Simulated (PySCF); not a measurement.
# Frequency calculation of CH$_{5}$FSi

CH$_{5}$FSi, computed with RKS PBE0-D4/def2-TZVP, density fitting (PySCF 2.14.0).

The geometry comes from this level: PBE0-D4/def2-TZVP.

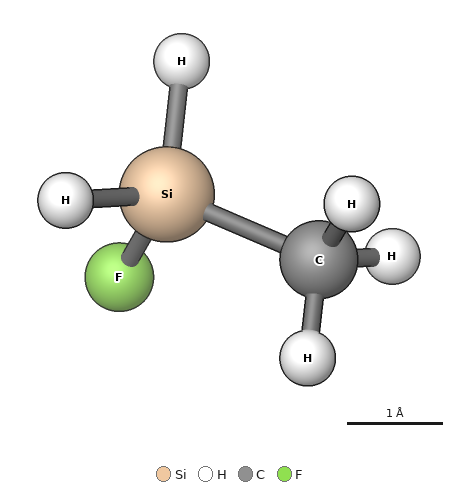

Figure 1. The structure as given in the input (ball-and-stick view, seen at a tilt). Bond lengths as drawn: C–H 1.09 Å, C–Si 1.85 Å, F–Si 1.60 Å and H–Si 1.48 Å.

Input file
```python
import json, numpy as np
from pyscf import gto, scf, dft, mp, cc
EV, BOHR = 27.211386245988, 0.529177210903
mol = gto.M(atom="""
Si -0.866515 0.820948 0.775620
H -1.901109 -0.115235 0.267591
H -1.514894 1.918392 1.537165
C 0.187764 1.479122 -0.599266
F 0.051423 0.002882 1.806440
H 0.959947 2.149761 -0.215788
H 0.674769 0.667488 -1.144275
H -0.428821 2.041020 -1.306696
""", basis="def2-tzvp", charge=0, spin=0, max_memory=8670, verbose=0)
def mean_field(mol, dm=None):
    mf = dft.RKS(mol, xc="pbe0").density_fit()
    mf.conv_tol = 1e-9; mf.grids.level = 4
    mf.kernel(dm0=dm)
    if not mf.converged: mf = mf.newton().run(mf.mo_coeff, mf.mo_occ)
    assert mf.converged
    return mf
def d4(mol):
    from pyscf.dispersion.dftd4 import DFTD4Dispersion
    real = gto.M(atom=[(mol.atom_pure_symbol(i), mol.atom_coord(i)) for i in range(8)], unit='B', charge=mol.charge, spin=None, basis='def2-svp', verbose=0)
    r = DFTD4Dispersion(real, xc="pbe0", atm=True).get_dispersion(grad=True); return r["energy"], r["gradient"]
def energy_and_gradient(mol, dm=None):
    mf = mean_field(mol, dm); e, g = d4(mol)
    return mf, (mf.e_tot + e) * EV, (mf.nuc_grad_method().kernel()[:8] + g) * EV / BOHR
out = {}
from pyscf.hessian import thermo
mf = mean_field(mol); n = mol.natm; h = mf.Hessian().kernel(); x0 = mol.atom_coords()
for i in range(n):
    for a in range(3):
        g = []
        for s in (1, -1):
            x = x0.copy(); x[i, a] += s * 0.005; g.append(d4(mol.set_geom_(x, unit='B', inplace=False))[1])
        h[i, :, a, :] += (g[0] - g[1]) / 0.01
for i in range(n): h[i, i] -= h[i].sum(0)  # translational sum rule: the analytic Hessian lacks the grid's response
w = thermo.harmonic_analysis(mol, h, imaginary_freq=False)['freq_wavenumber']; r = w[w > 0] * 1.239842e-4; T = [298.15, 498.15, 698.15, 898.15]
print("Vibrations: " + " ".join(f"{a:.2f}" for a in w) + f" cm⁻¹, zero-point energy {r.sum() / 2:.6f} eV")
A = [r.sum() / 2 + 8.617333e-5 * t * np.log(1 - np.exp(-r / 8.617333e-5 / t)).sum() for t in T]
out.update(energy=(mf.e_tot + d4(mol)[0]) * EV, converged=True, hessian=(h.transpose(0, 2, 1, 3).reshape(3 * n, -1) * EV / BOHR**2).round(5).tolist(), temperatures=T, free_energy=A)
out['s2'] = mf.spin_square()[0]; out['nelec'] = mol.nelec
print(f"Total energy {out['energy']:.6f} eV, <S^2> {out['s2']:.4f}")
json.dump(out, open("out.json", "w"), default=float)
```

Command:
```bash
OMP_NUM_THREADS=4 python run.py
```

Output
```
Vibrations: 160.25 243.96 501.15 682.51 731.50 766.21 863.32 879.71 953.13 971.86 1280.78 1443.00 1448.14 2229.68 2231.11 3050.67 3133.59 3143.73 cm⁻¹, zero-point energy 1.532092 eV
Total energy -11709.609738 eV, <S^2> 0.0000
```

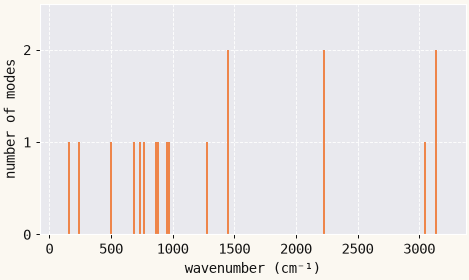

Figure 2. Harmonic vibrational wavenumbers from the force constants; neighbouring modes closer than 14 cm⁻¹ are counted in one stick. 18 modes from 160 to 3144 cm⁻¹, none imaginary.

Results in brief

- outcome: converged
- total energy: −11709.6097 eV
- hardware: 4 threads of Intel Xeon @ 2.50GHz, 180 GiB of memory available, shared host
- wall time: 3.5 min (CPU time 11 min)
- peak memory: 1.7 GiB
